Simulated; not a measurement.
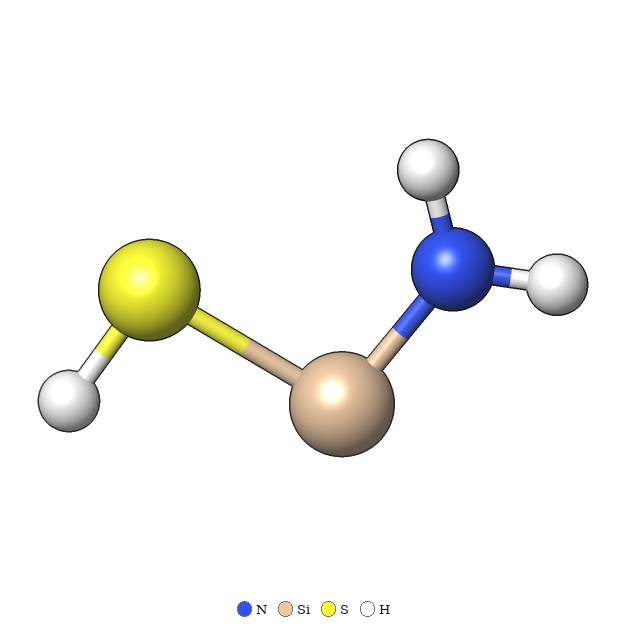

The structure as it stands in the input.

The calculation was set up as follows.

```yaml
crystal:
  periodic: [false, false, false]
  atoms:
    - {symbol: N, position_ang: [-0.870183, 0.238854, -0.783902]}
    - {symbol: Si, position_ang: [0.167831, -0.981958, -0.192429]}
    - {symbol: S, position_ang: [1.209307, 0.229730, 1.261830]}
    - {symbol: H, position_ang: [-0.920698, 1.203517, -0.492540]}
    - {symbol: H, position_ang: [-1.533362, 0.027147, -1.512428]}
    - {symbol: H, position_ang: [1.989304, -0.781191, 1.673268]}
basis:
  gaussian: {orbitals: "6-31G*"}
hamiltonian: {xc: {name: PBE}, dispersion: d3bj}
md: {timestep: 0.5 fs, n_steps: 50, ensemble: nve, temperature: 1000, initial_velocities: maxwell_boltzmann, seed: 705}
```

It was started with:

```sh
dft run in.yaml --threads 4 --pin off --events-out ev --progress --plain --max-ram 10444MiB
```

Result (its end):

```
mean field -20240.73036002 eV, -743.8331210709 hartree, gradient 1.0e-5 eV, S^2 0.000000; 1 other end points of the search recorded, 0 dependent functions left out
the calculation of the forces begins
reference -20240.73038883 eV, -743.8331221296 hartree; 20, 20 occupied and 39, 39 virtual orbitals, 728 factors
md step    50: t =    25.00 fs  T =   458.9 K  F+E_penalty+E_count = -20240.85908491 eV  E_kin = 0.237255 eV  conserved = -20240.62183034 eV  (28 SCF iters)
Total energy: -20240.85911372 eV, -743.8378526822 hartree
Atom 0 at    -0.984819     0.201452    -0.850322 Å, force    -0.519563    -0.477804    -2.013608 eV/Å
Atom 1 at     0.172023    -0.937250    -0.195302 Å, force    -0.365888    -0.564130    -0.552603 eV/Å
Atom 2 at     1.282288     0.210744     1.288384 Å, force    -0.354671     1.174492    -0.117421 eV/Å
Atom 3 at    -1.332343     1.089295    -0.496340 Å, force     0.168656     0.371089     0.184020 eV/Å
Atom 4 at    -1.404721     0.021378    -1.841690 Å, force     0.874636     0.160499     2.214688 eV/Å
Atom 5 at     1.427262    -0.783268     2.164771 Å, force     0.196830    -0.664146     0.284924 eV/Å
Dipole moment:    -0.388319     0.114925    -0.182823 e Å
```

Self-consistency was reached.

Cost: the run behind this (6 atoms in its input) took 19 s on 4 threads of Arm Neoverse V2. The host was shared with other jobs. The program was a development build.
